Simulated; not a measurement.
```xyz
6
charge -1, multiplicity 1
O    -0.6241   -1.8034   -1.0376
C     0.2190    0.4388    0.8977
Si   -0.3486    1.6734   -0.0199
H    -0.5603   -1.0194   -0.4387
H     0.0476   -1.5896   -1.6895
H     0.6106   -0.3422    1.5350
```

Work out the structure from the coordinates.

Formula CH3OSi(-). Judged by distances it falls into 2 fragments: H2O, CHSi. This geometry has C1 symmetry. Coordination: 1 O bent; 1 C linear.

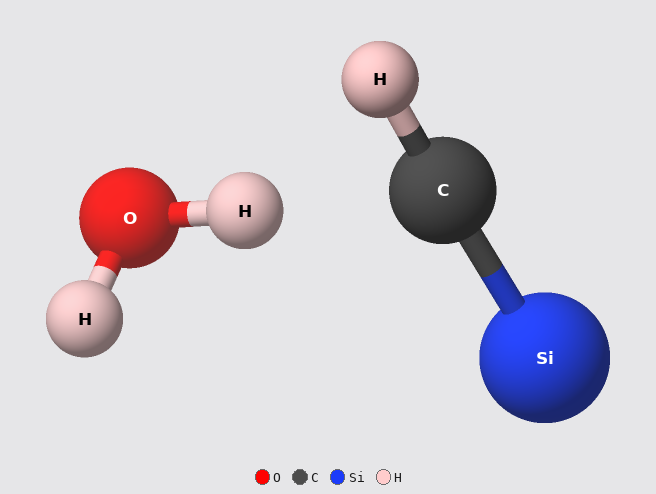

(Drawn from a calculation with the program.)

Cost: the PBE-D4/def2-TZVPPD run behind this (6 atoms in its input) took 1.6 s of wall time on 2 threads of Arm Neoverse V1. The host was shared, and the program was a development build.
